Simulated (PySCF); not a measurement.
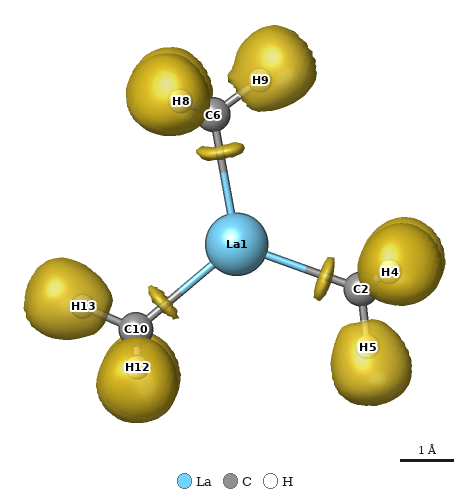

The picture shows: C3H9La. Isosurface of the electron localisation function at 0.9 (yellow), seen across its widest extent. Only the valence region is drawn (cores and ρ < 0.01 e/Å³ removed).

Core potentials replace the inner electrons of La.

All numbers below come from RKS PBE0, La def2-SVP with ECP46, C def2-SVP, H def2-SVP; non-relativistic Hamiltonian with scalar-relativistic core potentials where named; density fitting in PySCF.

The calculation's input:

```
mol = gto.M(atom='''
La    -0.00000     0.00000     0.00000
C      2.51914    -0.02716    -0.00000
H      2.92827     0.51255    -0.87998
H      2.92827     0.51255     0.87998
H      2.99763    -1.02593    -0.00000
C     -1.23605     2.19522    -0.00000
H     -1.90802     2.27968    -0.87998
H     -1.90802     2.27968     0.87998
H     -0.61033     3.10899     0.00000
C     -1.28309    -2.16806     0.00000
H     -1.02025    -2.79223    -0.87998
H     -1.02025    -2.79223     0.87998
H     -2.38730    -2.08306     0.00000''',
    basis={'La': 'def2-SVP', 'C': 'def2-SVP', 'H': 'def2-SVP'},
    ecp={'La': 'def2-SVP'},
    charge=0, spin=0)
mf = dft.RKS(mol, xc='PBE0')
mf.grids.atom_grid = (75, 302)  # f atoms: at least (60, 302), unpruned
mf = mf.density_fit()  # La def2-universal-JKFIT, C def2-universal-JKFIT, H def2-universal-JKFIT
mf.conv_tol = 1e-09; mf.max_cycle = 55
mf.kernel(dm0)
```

Run with:

```sh
OMP_NUM_THREADS=2 python run.py
```

Q: Describe the localisation domains.

A: The surface consists of nine regions around hydrogen nuclei and three lobes of the valence shell of C pointing towards La.

Values along some short contacts:
C–La (2.52 Å): the ELF peaks at about 0.95 in the valence shell of C, 0.7 Å from its nucleus, and is about 0.40 at the midpoint. C–H (1.11 Å): the ELF climbs to about 1 towards the hydrogen, as it does in any bond to H; a covalent bond by its length.

Timing: the PySCF run behind this (13 atoms in its input) needed 23 s (wall time) on 2 threads of Intel Xeon at 2.5 GHz (Skylake/Cascade Lake). The host was shared with other jobs, which can slow a run.
